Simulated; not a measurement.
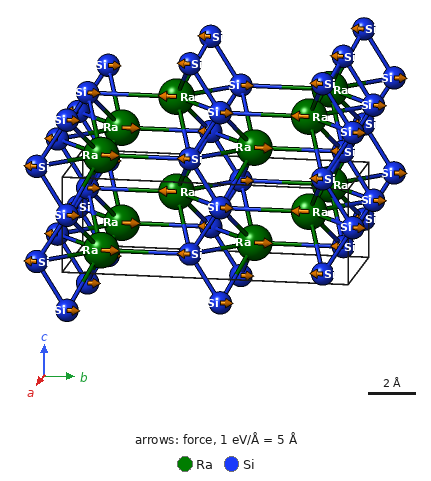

Starting geometry of solid RaSi (built on the CrB type) (coarse preliminary run) with the computed forces as orange arrows. A ball-and-stick model of the conventional cell (2 times the calculation's cell), repeated 1 × 1 × 2 with one cell outlined, seen slightly off an axis. Lengths and directions refer to the drawn axes.

Case: volume 33.651 Å^3/atom.

Theory: DFT PBEsol, scalar-relativistic, plane waves, PAW. Set-up: plane-wave cutoff 600 eV; k-point mesh 4 × 4 × 4; occupations gaussian; smearing width 0.05 eV; no spin polarisation; cell relaxed at fixed volume; force threshold 0.04 eV/Å; at most 40 steps.

**What follows when this structure is relaxed?**

It isn't relaxed: the largest force vector, on Ra atoms, is 0.17 eV/Å. The atoms end up moving mostly along the starting forces (cosine between the two patterns 0.93). Over 1 accepted move (2 points after the start) the energy falls by 2.3 meV per atom. The largest force component goes from 0.17 to 0.032 eV/Å. The pressure goes from −0.29 to −0.70 GPa. The SCF was repeated once at an unchanged geometry on a basis and grid sized afresh for the cell, which shifted the energy by less than 0.05 meV per atom at most. The largest moves relative to the cell, 0.043 Å, are those of Ra atoms. Largest moves by element: Ra 0.043 Å, Si 0.010 Å. The drawn cell changes at constant volume: a 5.019 → 5.034 Å (+0.3 %), b 12.611 → 12.580 Å (−0.2 %), c 4.253 → 4.251 Å (0.0 %). Near-neighbour distances that change, for instance: Ra–Si 3.925 → 3.862 Å, Ra–Si 3.459 → 3.497 Å, Ra–Si 3.453 → 3.467 Å, Si–Si 2.509 → 2.517 Å. The space group stays Cmcm (No. 63).

Timing: the PBEsol fixed-volume relaxation behind this (4 atoms in its input) took 31 s of wall time on 4 threads (processor not recorded). Launch command: `dft run input.yaml --threads 4 --pin off --max-ram 8192MiB --backend cpu --events-out ev --progress --plain --runs-dir out`. The program was a development build.
